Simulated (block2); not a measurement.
# C2H4S (SMILES C1CS1): DMRG/STO-6G

Aim: the vertical ionisation energy of C2H4S at DMRG/STO-6G, from 2 runs. 

The calculation is run with block2 0.5.4.

3 further runs of the same task are left out: 3 set aside as unsound or not needed.

### Step 1. Starting point

The species is C2H4S (7 atoms), meant as a singlet with charge 0. SMILES: `C1CS1`. Geometry: relaxed at PBE0-D4/def2-TZVP.

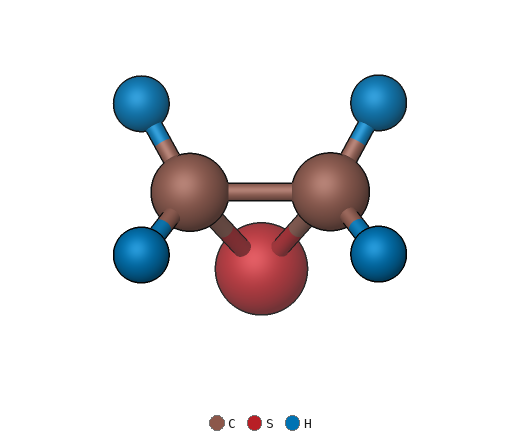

The structure, seen from a chosen angle (carbon brown, sulfur red, hydrogen blue).

### Step 2. A single-point energy at DMRG/STO-6G

make_fcidump.py reads:

```python
from pyscf import ao2mo, cc, dft, gto, mcscf, mp, scf
from pyscf.tools import fcidump

geom = """
C     -0.515770     0.123480    -0.520180
C      0.600760    -0.036080     0.435470
S     -0.898110    -0.923600     0.895080
H     -0.448740    -0.388430    -1.473330
H     -1.032050     1.076250    -0.547280
H      0.855300     0.806520     1.068140
H      1.438610    -0.658150     0.142080
"""
mol = gto.M(
    atom=geom,
    basis="sto-6g",
    charge=0,
    verbose=4,
)
print("basis functions          = %d" % (mol.nao))
mf = scf.RHF(mol)
mf.conv_tol = 1e-10
mf.max_cycle = 200
mf.kernel()
if not mf.converged:
    mf = mf.newton().run(mf.mo_coeff, mf.mo_occ)
print("E(HF)                    = %.10f" % (mf.e_tot))
ref = mf
pt = mp.MP2(ref, frozen=7).run()
mycc = cc.CCSD(ref, frozen=7)
mycc.max_cycle = 150
mycc.kernel()
print(f"MP2 total energy         = {pt.e_tot:.10f}")
if mycc.converged:
    print(f"E(CCSD)                  = {mycc.e_tot:.10f}")
    print(f"E(CCSD(T))               = {mycc.e_tot + mycc.ccsd_t():.10f}")
    print(f"T1 diagnostic            = {mycc.get_t1_diagnostic():.4f}")
ks = dft.RKS(mol, xc="bhandhlyp").set(conv_tol=1e-9, verbose=3).run()
if ks.converged:
    print(f"E(BHLYP)                 = {ks.e_tot:.8f}")
ks = dft.RKS(mol, xc="pbe").set(conv_tol=1e-9, verbose=3).run()
if ks.converged:
    print("E(PBE)                   = %.8f" % (ks.e_tot))
ks = dft.RKS(mol, xc="wb97x").set(conv_tol=1e-9, verbose=3).run()
if ks.converged:
    print("E(wB97X)                 = %.8f" % (ks.e_tot))
ks = dft.RKS(mol, xc="m062x").set(conv_tol=1e-9, verbose=3).run()
if ks.converged:
    print("E(M06-2X)                = %.8f" % (ks.e_tot))
occ_no, mo = mcscf.addons.make_natural_orbitals(mp.MP2(mf, frozen=7).run())
mf.mo_coeff = mo
cas = mcscf.CASCI(mf, 16, 18)
h1, ecore = cas.get_h1eff()
fcidump.from_integrals("FCIDUMP", h1, cas.get_h2eff(), 16, 18, nuc=ecore, ms=0)
```

input.conf reads:

```
sym c1
orbitals FCIDUMP
nelec 18
spin 0
irrep 1
schedule
0 50 1E-07 1E-03
3 100 1E-07 1E-04
6 150 1E-07 1E-04
8 200 1E-07 1E-05
12 200 1E-08 0.0
end
maxiter 18
sweep_tol 1E-07
gaopt default
mem 1g
num_thrds 1
prefix ./tmp
outputlevel 2
```

Launch:

```console
$ python make_fcidump.py && block2main input.conf
```

Log:

```text
$ python make_fcidump.py

[... 299 lines left out ...]
 <-- Site =   14-  15 .. Mmps =    3 Ndav =   1 E =   -474.1985735287 Error = 0.00e+00 FLOPS = 6.56e+08 Tdav = 0.00 T = 0.00
[... 82 lines left out ...]
 --> Site =   11-  12 .. Mmps =  150 Ndav =   2 E =   -474.2011146073 Error = 3.85e-08 FLOPS = 3.02e+09 Tdav = 0.03 T = 0.11
[... 91 lines left out ...]
 --> Site =    7-   8 .. Mmps =  200 Ndav =   3 E =   -474.2013260840 Error = 5.64e-06 FLOPS = 4.29e+09 Tdav = 1.60 T = 2.02
[... 91 lines left out ...]
 --> Site =    3-   4 .. Mmps =  126 Ndav =   1 E =   -474.2013218748 Error = 0.00e+00 FLOPS = 3.43e+09 Tdav = 0.03 T = 0.07
[... 77 lines left out ...]
 <-- Site =    5-   6 .. Mmps =  200 Ndav =   4 E =   -474.2013312613 Error = 2.04e-06 FLOPS = 4.48e+09 Tdav = 1.32 T = 1.49
 <-- Site =    4-   5 .. Mmps =  200 Ndav =   4 E =   -474.2013318159 Error = 2.03e-06 FLOPS = 4.27e+09 Tdav = 0.55 T = 0.67
 <-- Site =    3-   4 .. Mmps =  126 Ndav =   2 E =   -474.2013230677 Error = 3.61e-17 FLOPS = 3.34e+09 Tdav = 0.06 T = 0.15
 <-- Site =    2-   3 .. Mmps =   35 Ndav =   1 E =   -474.2013230677 Error = 3.98e-16 FLOPS = 2.25e+09 Tdav = 0.00 T = 0.04
 <-- Site =    1-   2 .. Mmps =   10 Ndav =   1 E =   -474.2013230677 Error = 1.15e-17 FLOPS = 6.32e+08 Tdav = 0.00 T = 0.01
 <-- Site =    0-   1 .. Mmps =    3 Ndav =   1 E =   -474.2013230677 Error = 2.31e-16 FLOPS = 5.52e+07 Tdav = 0.00 T = 0.00
[... 8 lines left out ...]
Final canonical form =  CRRRRRRRRRRRRRRR 0
DMRG Energy = -474.201343595489618
```

It took 2.2 min on 1 thread of Arm Neoverse V2, shared host; peak memory 0.31 GiB.

### Step 3. The doublet cation: a single-point energy at DMRG/STO-6G

prepare.py reads:

```python
import numpy as np
from pyscf import ao2mo, cc, dft, gto, lo, mcscf, mp, scf
from pyscf.tools import fcidump

geom = """
C     -0.515770     0.123480    -0.520180
C      0.600760    -0.036080     0.435470
S     -0.898110    -0.923600     0.895080
H     -0.448740    -0.388430    -1.473330
H     -1.032050     1.076250    -0.547280
H      0.855300     0.806520     1.068140
H      1.438610    -0.658150     0.142080
"""
mol = gto.M(
    atom=geom,
    basis="sto-6g",
    charge=1,
    spin=1,
    verbose=4,
)
print("nao: %d" % (mol.nao))
mf = scf.ROHF(mol)
mf.conv_tol = 1e-10
mf.max_cycle = 200
mf.kernel()
if not mf.converged:
    mf = mf.newton().run(mf.mo_coeff, mf.mo_occ)
print(f"reference energy: {mf.e_tot:.10f}")
ref = scf.UHF(mol).run(mf.make_rdm1(), conv_tol=1e-10)
pt = mp.MP2(ref, frozen=7).run()
mycc = cc.CCSD(ref, frozen=7)
mycc.max_cycle = 150
mycc.kernel()
print(f"MP2 total energy: {pt.e_tot:.10f}")
if mycc.converged:
    print(f"CCSD total energy: {mycc.e_tot:.10f}")
    print(f"E(CCSD(T)): {mycc.e_tot + mycc.ccsd_t():.10f}")
ks = dft.UKS(mol, xc="bhandhlyp").set(conv_tol=1e-9, verbose=3).run(mf.make_rdm1())
if ks.converged:
    print(f"E(BHLYP): {ks.e_tot:.8f}")
ks = dft.UKS(mol, xc="pbe").set(conv_tol=1e-9, verbose=3).run(mf.make_rdm1())
if ks.converged:
    print(f"E(PBE): {ks.e_tot:.8f}")
ks = dft.UKS(mol, xc="wb97x").set(conv_tol=1e-9, verbose=3).run(mf.make_rdm1())
if ks.converged:
    print("E(wB97X): %.8f" % (ks.e_tot))
ks = dft.UKS(mol, xc="m062x").set(conv_tol=1e-9, verbose=3).run(mf.make_rdm1())
if ks.converged:
    print(f"E(M06-2X): {ks.e_tot:.8f}")
mo = mf.mo_coeff.copy()
for a, b in ((7, 15), (16, 23)):
    if b - a > 1:
        mo[:, a:b] = lo.PM(mol, mo[:, a:b]).kernel()
mf.mo_coeff = mo
cas = mcscf.CASCI(mf, 16, 17)
h1, ecore = cas.get_h1eff()
fcidump.from_integrals("FCIDUMP", h1, cas.get_h2eff(), 16, 17, nuc=ecore, ms=1)
```

dmrg.conf reads:

```
sym c1
orbitals FCIDUMP
nelec 17
spin 1
irrep 1
occ 2 2 2 2 2 2 2 2 1 0 0 0 0 0 0 0
cbias 0.2
schedule
0 50 1E-09 1E-04
3 75 1E-09 1E-04
5 100 1E-09 1E-05
9 100 1E-10 0.0
end
maxiter 15
sweep_tol 1E-06
fiedler
mem 1g
num_thrds 1
prefix ./tmp
outputlevel 1
```

Launch:

```console
$ python prepare.py && block2main dmrg.conf
```

Log:

```text
$ python prepare.py

[... 65 lines left out ...]
reference energy: -473.8147062607
[... 83 lines left out ...]
Init t2, MP2 energy = -0.133562808471001
[... 15 lines left out ...]
MP2 total energy: -473.9501807721
[... 12 lines left out ...]
converged SCF energy = -474.904959286127  <S^2> = 0.75430823  2S+1 = 2.0043036
[... 21 lines left out ...]
converged SCF energy = -474.933275509686  <S^2> = 0.75333689  2S+1 = 2.0033341
[... 102 lines left out ...]
integral sym error =            0
[... 30 lines left out ...]
Sweep =    5 | Direction = backward | Bond dimension =  100 | Noise =  1.00e-05 | Dav threshold =  1.00e-09
Time elapsed =     20.133 | E =    -473.9917090430 | DE = -2.80e-04 | DW = 2.08837e-05

Sweep =    6 | Direction =  forward | Bond dimension =  100 | Noise =  1.00e-05 | Dav threshold =  1.00e-09
Time elapsed =     26.816 | E =    -473.9917539090 | DE = -4.49e-05 | DW = 4.34600e-05

Sweep =    7 | Direction = backward | Bond dimension =  100 | Noise =  1.00e-05 | Dav threshold =  1.00e-09
Time elapsed =     33.741 | E =    -473.9917894129 | DE = -3.55e-05 | DW = 2.31270e-05

Sweep =    8 | Direction =  forward | Bond dimension =  100 | Noise =  1.00e-05 | Dav threshold =  1.00e-09
Time elapsed =     40.281 | E =    -473.9917897682 | DE = -3.55e-07 | DW = 4.45086e-05

Sweep =    9 | Direction = backward | Bond dimension =  100 | Noise =  0.00e+00 | Dav threshold =  1.00e-10
Time elapsed =     47.671 | E =    -473.9917933131 | DE = -3.54e-06 | DW = 2.18074e-05

Sweep =   10 | Direction =  forward | Bond dimension =  100 | Noise =  0.00e+00 | Dav threshold =  1.00e-10
Time elapsed =     54.944 | E =    -473.9917933148 | DE = -1.68e-09 | DW = 4.42834e-05

Final canonical form =  LLLLLLLLLLLLLLLC 14
DMRG Energy = -473.991793314809172
```

It took 74 s on 1 thread of Arm Neoverse V2, shared host; peak memory 0.23 GiB.

### Step 4. Outcome

Level: DMRG/STO-6G, 7 core orbitals frozen.

| quantity | value |
| --- | --- |
| run 1, DMRG/STO-6G: total energy | -474.20134 Eh |
| run 1, DMRG/STO-6G: T1 diagnostic of the CCSD step | 0.005 |
| doublet cation: total energy | -473.99179 Eh |
| vertical ionisation energy (to the doublet cation) | 5.702 eV |

In words: The vertical ionisation energy comes to 5.70 eV (550 kJ/mol). In a minimal basis such a difference can be off by several eV, whatever the method.
